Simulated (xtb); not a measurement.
## Run report: C$_{2}$H$_{8}$OSi, geometry relaxation (part 1 of 3)

- system: C$_{2}$H$_{8}$OSi, SMILES COC[SiH3]
- method: GFN2-xTB (xtb 6.7.1)

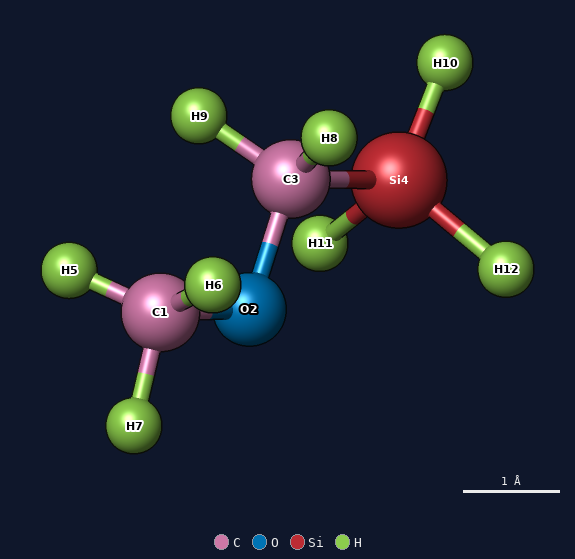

Figure 1. The structure as given in the input (ball-and-stick view, seen at a tilt; atoms are numbered from 1 in the order of the input). Bond lengths as drawn: C–H 1.07 to 1.22 Å, C–O 1.42 to 1.46 Å, C–Si 1.79 Å and H–Si 1.38 to 1.60 Å.

### Input (input.xyz)
```
12
start
C     -0.284720     1.960000     0.278780
O      0.199220     0.661090     0.587670
C     -0.117140    -0.305900    -0.458950
Si     0.467340    -1.937390     0.004350
H     -1.353700     2.041290     0.281310
H      0.318660     2.372990    -0.594780
H      0.026320     2.617020     1.254300
H      0.294550     0.107870    -1.403790
H     -1.266610    -0.237550    -0.678810
H      0.218070    -2.971850    -0.881310
H     -0.276560    -2.275760     1.377290
H      1.927930    -1.800370     0.291940
```

Hardware: 1 thread of Intel Xeon @ 2.50GHz (Skylake/Cascade Lake), 189 GiB of memory available, shared host.

Command:
```bash
xtb input.xyz --opt lax | tee run.log
```

### What the program printed
```
* xtb version 6.7.1
   ID    Z sym.   atoms
    1    6 C      1, 3
    2    8 O      2
    3   14 Si     4
    4    1 H      5-12

           -------------------------------------------------
          |                Calculation Setup                |
           -------------------------------------------------

          program call               : xtb input.xyz --opt lax
          coordinate file            : input.xyz
          omp threads                :                     1

           -------------------------------------------------
          |                 G F N 2 - x T B                 |
           -------------------------------------------------

      * Hamiltonian:
        H0-scaling (s, p, d)           1.850000    2.230000    2.230000
        zeta-weighting                 0.500000
      * Dispersion:
        s8                             2.700000
        a1                             0.520000
        a2                             5.000000
        s9                             5.000000
      * Repulsion:
        kExp                           1.500000    1.000000
        rExp                           1.000000
      * Coulomb:
        alpha                          2.000000
        third order                    shell-resolved
        anisotropic                    true
        a3                             3.000000
        a5                             4.000000
        cn-shift                       1.200000
        cn-exp                         4.000000
        max-rad                        5.000000

          ...................................................
          :                      SETUP                      :
          :.................................................:
          :  # basis functions                  30          :
          :  # atomic orbitals                  29          :
          :  # shells                           17          :
          :  # electrons                        26          :
          :  max. iterations                   250          :
          :  Hamiltonian                  GFN2-xTB          :
          :  restarted?                      false          :
          :  GBSA solvation                  false          :
          :  PC potential                    false          :
          :  electronic temp.          300.0000000     K    :
          :  accuracy                    1.0000000          :
          :  -> integral cutoff          0.2500000E+02      :
          :  -> integral neglect         0.1000000E-07      :
          :  -> SCF convergence          0.1000000E-05 Eh   :
          :  -> wf. convergence          0.1000000E-03 e    :
          :  Broyden damping             0.4000000          :
          :  net charge                          0          :
          :  unpaired electrons                  0          :
          ...................................................

 iter      E             dE          RMSdq      gap      omega  full diag
   1    -14.1277920 -0.141278E+02  0.586E+00    6.66       0.0  T
   2    -14.2285856 -0.100794E+00  0.306E+00    5.22       1.0  T
   3    -14.2298517 -0.126606E-02  0.191E+00    5.62       1.0  T
   4    -14.2300903 -0.238633E-03  0.647E-01    5.66       1.0  T
   5    -14.2299298  0.160465E-03  0.464E-01    5.69       1.0  T
   6    -14.2302984 -0.368591E-03  0.147E-01    5.61       1.0  T
   7    -14.2303441 -0.456781E-04  0.530E-02    5.58       1.0  T
   8    -14.2303457 -0.162684E-05  0.103E-02    5.58       2.8  T
   9    -14.2303458 -0.663764E-07  0.513E-03    5.58       5.6  T
  10    -14.2303459 -0.844973E-07  0.764E-04    5.58      37.8  T
  11    -14.2303459 -0.882862E-09  0.301E-04    5.58      95.8  T

   *** convergence criteria satisfied after 11 iterations ***

         #    Occupation            Energy/Eh            Energy/eV
      -------------------------------------------------------------
         1        2.0000           -0.7329402             -19.9443
       ...           ...                  ...                  ...
         7        2.0000           -0.5101296             -13.8813
         8        2.0000           -0.4807106             -13.0808
         9        2.0000           -0.4468668             -12.1599
        10        2.0000           -0.4348661             -11.8333
        11        2.0000           -0.4195923             -11.4177
        12        2.0000           -0.4139956             -11.2654
        13        2.0000           -0.4007980             -10.9063 (HOMO)
        14                         -0.1957249              -5.3259 (LUMO)
        15                         -0.1832401              -4.9862
        16                         -0.1573962              -4.2830
        17                         -0.1062270              -2.8906
        18                         -0.0748836              -2.0377
       ...                                ...                  ...
        29                          0.8824440              24.0125
      -------------------------------------------------------------
                  HL-Gap            0.2050731 Eh            5.5803 eV
             Fermi-level           -0.2982614 Eh           -8.1161 eV

 SCC (total)                   0 d,  0 h,  0 min,  0.013 sec
 SCC setup                      ...        0 min,  0.000 sec (  1.353%)
 Dispersion                     ...        0 min,  0.000 sec (  0.761%)
 classical contributions        ...        0 min,  0.000 sec (  0.268%)
 integral evaluation            ...        0 min,  0.002 sec ( 14.476%)
 iterations                     ...        0 min,  0.006 sec ( 48.195%)
 molecular gradient             ...        0 min,  0.004 sec ( 32.172%)
 printout                       ...        0 min,  0.000 sec (  2.453%)

         :::::::::::::::::::::::::::::::::::::::::::::::::::::
         ::                     SUMMARY                     ::
         :::::::::::::::::::::::::::::::::::::::::::::::::::::
         :: total energy             -14.105527629980 Eh    ::
         :: gradient norm              0.165343174936 Eh/a0 ::
         :: HOMO-LUMO gap              5.580322964841 eV    ::
         ::.................................................::
         :: SCC energy               -14.230342280111 Eh    ::
         :: -> isotropic ES            0.032357365045 Eh    ::
         :: -> anisotropic ES          0.003012947254 Eh    ::
         :: -> anisotropic XC          0.003384480813 Eh    ::
         :: -> dispersion             -0.005929106223 Eh    ::
         :: repulsion energy           0.124814650130 Eh    ::
         :: add. restraining           0.000000000000 Eh    ::
         :: total charge              -0.000000000000 e     ::
         :::::::::::::::::::::::::::::::::::::::::::::::::::::

      -----------------------------------------------------------
     |                   =====================                   |
     |                        A N C O P T                        |
     |                   =====================                   |
     |               Approximate Normal Coordinate               |
     |                Rational Function Optimizer                |
      -----------------------------------------------------------
      -----------------------------------------------------------
     |                   =====================                   |
     |                        A N C O P T                        |
     |                   =====================                   |
     |               Approximate Normal Coordinate               |
     |                Rational Function Optimizer                |
      -----------------------------------------------------------

          ...................................................
          :                      SETUP                      :
          :.................................................:
          :   optimization level               lax          :
          :   max. optcycles                   200          :
          :   ANC micro-cycles                  20          :
          :   degrees of freedom                30          :
          :.................................................:
          :   RF solver                   davidson          :
          :   write xtbopt.log                true          :
          :   linear?                        false          :
          :   energy convergence         0.2000000E-04 Eh   :
          :   grad. convergence          0.2500000E-02 Eh/α :
          :   maxmium RF displ.          1.0000000          :
          :   Hlow (freq-cutoff)         0.1000000E-01      :
          :   Hmax (freq-cutoff)         5.0000000          :
          :   S6 in model hess.         20.0000000          :
          ...................................................

generating ANC from exact Hessian ...
Using Lindh-Hessian (1995)
 Shifting diagonal of input Hessian by    7.5944293984291245E-003
 Lowest  eigenvalues of input Hessian
    0.000000    0.000000    0.000000    0.000000    0.000000    0.000000
    0.010000    0.010081    0.013717    0.016183    0.018434    0.020713
    0.024796    0.033734    0.036765    0.044207    0.054859    0.060399
 Highest eigenvalues
    0.777449    0.873265    1.081286    1.150015    1.177167    1.423791

........................................................................
.............................. CYCLE    1 ..............................
........................................................................

 iter      E             dE          RMSdq      gap      omega  full diag
   1    -14.2303459 -0.142303E+02  0.178E-04    5.58       0.0  T
   2    -14.2303459 -0.111310E-09  0.436E-05    5.58     662.0  T
   3    -14.2303459 -0.108056E-10  0.496E-05    5.58     582.2  T
     SCC iter.                  ...        0 min,  0.003 sec
     gradient                   ...        0 min,  0.004 sec
 * total energy  :   -14.1055276 Eh     change       -0.1075176E-09 Eh
   gradient norm :     0.1653439 Eh/α   predicted     0.0000000E+00 (-100.00%)
   displ. norm   :     0.2777065 α      lambda       -0.3809757E-01
   maximum displ.:     0.1502590 α      in ANC's #22, #25, #15, ...

........................................................................
.............................. CYCLE    2 ..............................
........................................................................

 iter      E             dE          RMSdq      gap      omega  full diag
   1    -14.2583991 -0.142584E+02  0.624E-01    5.84       0.0  T
   2    -14.2585063 -0.107244E-03  0.415E-01    5.83       1.0  T
   3    -14.2585286 -0.222622E-04  0.116E-01    5.83       1.0  T
   4    -14.2585313 -0.268778E-05  0.622E-02    5.82       1.0  T
   5    -14.2585338 -0.254424E-05  0.109E-02    5.83       2.7  T
   6    -14.2585340 -0.122408E-06  0.686E-03    5.83       4.2  T
   7    -14.2585340 -0.365852E-07  0.755E-04    5.83      38.3  T
   8    -14.2585340 -0.223695E-09  0.293E-04    5.83      98.4  T
     SCC iter.                  ...        0 min,  0.005 sec
     gradient                   ...        0 min,  0.004 sec
 * total energy  :   -14.1317968 Eh     change       -0.2626915E-01 Eh
   gradient norm :     0.0618937 Eh/α   predicted    -0.2051785E-01 ( -21.89%)
   displ. norm   :     0.2211887 α      lambda       -0.9162356E-02
   maximum displ.:     0.0840235 α      in ANC's #22, #25, #10, ...

........................................................................
.............................. CYCLE    3 ..............................
........................................................................

 iter      E             dE          RMSdq      gap      omega  full diag
   1    -14.2752625 -0.142753E+02  0.486E-01    5.88       0.0  T
   2    -14.2753138 -0.513146E-04  0.319E-01    5.89       1.0  T
   3    -14.2753210 -0.722416E-05  0.726E-02    5.89       1.0  T
   4    -14.2753237 -0.263414E-05  0.347E-02    5.89       1.0  T
   5    -14.2753246 -0.919457E-06  0.851E-03    5.89       3.4  T
   6    -14.2753247 -0.951216E-07  0.305E-03    5.89       9.5  T
   7    -14.2753247 -0.692705E-08  0.674E-04    5.89      42.8  T
   8    -14.2753247 -0.291104E-09  0.368E-04    5.89      78.5  T
     SCC iter.                  ...        0 min,  0.005 sec
     gradient                   ...        0 min,  0.004 sec
 * total energy  :   -14.1354454 Eh     change       -0.3648611E-02 Eh
   gradient norm :     0.0223780 Eh/α   predicted    -0.4805310E-02 (  31.70%)
   displ. norm   :     0.0718824 α      lambda       -0.1064811E-02
   maximum displ.:     0.0289327 α      in ANC's #17, #3, #22, ...

........................................................................
.............................. CYCLE    4 ..............................
........................................................................

 iter      E             dE          RMSdq      gap      omega  full diag
   1    -14.2699803 -0.142700E+02  0.142E-01    5.90       0.0  T
   2    -14.2699863 -0.602901E-05  0.997E-02    5.90       1.0  T
   3    -14.2699868 -0.496084E-06  0.304E-02    5.91       1.0  T
   4    -14.2699875 -0.626589E-06  0.154E-02    5.91       1.9  T
   5    -14.2699877 -0.200458E-06  0.360E-03    5.91       8.0  T
   6    -14.2699877 -0.104941E-07  0.133E-03    5.91      21.7  T
   7    -14.2699877 -0.765787E-09  0.222E-04    5.91     130.2  T
   8    -14.2699877 -0.362128E-10  0.724E-05    5.91     398.6  T
     SCC iter.                  ...        0 min,  0.005 sec
     gradient                   ...        0 min,  0.004 sec
 * total energy  :   -14.1359305 Eh     change       -0.4850629E-03 Eh
   gradient norm :     0.0055484 Eh/α   predicted    -0.5351560E-03 (  10.33%)
   displ. norm   :     0.0287088 α      lambda       -0.6403523E-04
   maximum displ.:     0.0132203 α      in ANC's #9, #3, #12, ...

........................................................................
.............................. CYCLE    5 ..............................
........................................................................

 iter      E             dE          RMSdq      gap      omega  full diag
   1    -14.2702477 -0.142702E+02  0.528E-02    5.89       0.0  T
   2    -14.2702479 -0.191934E-06  0.340E-02    5.89       1.0  T
   3    -14.2702479 -0.530027E-07  0.577E-03    5.89       5.0  T
   4    -14.2702480 -0.161450E-07  0.280E-03    5.89      10.3  T
   5    -14.2702480 -0.531147E-08  0.106E-03    5.89      27.3  T
   6    -14.2702480 -0.743123E-09  0.431E-04    5.89      67.0  T
   7    -14.2702480 -0.129603E-09  0.167E-04    5.89     172.6  T
     SCC iter.                  ...        0 min,  0.004 sec
     gradient                   ...        0 min,  0.004 sec
 * total energy  :   -14.1359712 Eh     change       -0.4072755E-04 Eh
   gradient norm :     0.0025645 Eh/α   predicted    -0.3204272E-04 ( -21.32%)
   displ. norm   :     0.0283215 α      lambda       -0.2161343E-04
   maximum displ.:     0.0221893 α      in ANC's #3, #9, #8, ...

........................................................................
.............................. CYCLE    6 ..............................
........................................................................

 iter      E             dE          RMSdq      gap      omega  full diag
   1    -14.2702912 -0.142703E+02  0.407E-02    5.88       0.0  T
   2    -14.2702914 -0.153025E-06  0.269E-02    5.88       1.1  T
   3    -14.2702914 -0.480310E-08  0.673E-03    5.88       4.3  T
   4    -14.2702914 -0.584262E-07  0.324E-03    5.88       8.9  T
   5    -14.2702914 -0.120941E-08  0.106E-03    5.88      27.2  T
   6    -14.2702914 -0.754662E-09  0.388E-04    5.88      74.5  T
   7    -14.2702914 -0.121343E-09  0.183E-04    5.88     157.4  T
     SCC iter.                  ...        0 min,  0.004 sec
     gradient                   ...        0 min,  0.004 sec
 * total energy  :   -14.1359840 Eh     change       -0.1277127E-04 Eh
   gradient norm :     0.0010985 Eh/α   predicted    -0.1081396E-04 ( -15.33%)
   displ. norm   :     0.0322537 α      lambda       -0.5992292E-05
   maximum displ.:     0.0289241 α      in ANC's #3, #2, #8, ...

   *** GEOMETRY OPTIMIZATION CONVERGED AFTER 6 ITERATIONS ***
```

The xtb run behind this (12 atoms in its input) took 0.16 s of wall time on one thread of Intel Xeon at 2.5 GHz (Skylake/Cascade Lake). The machine was shared, so the time is rough.
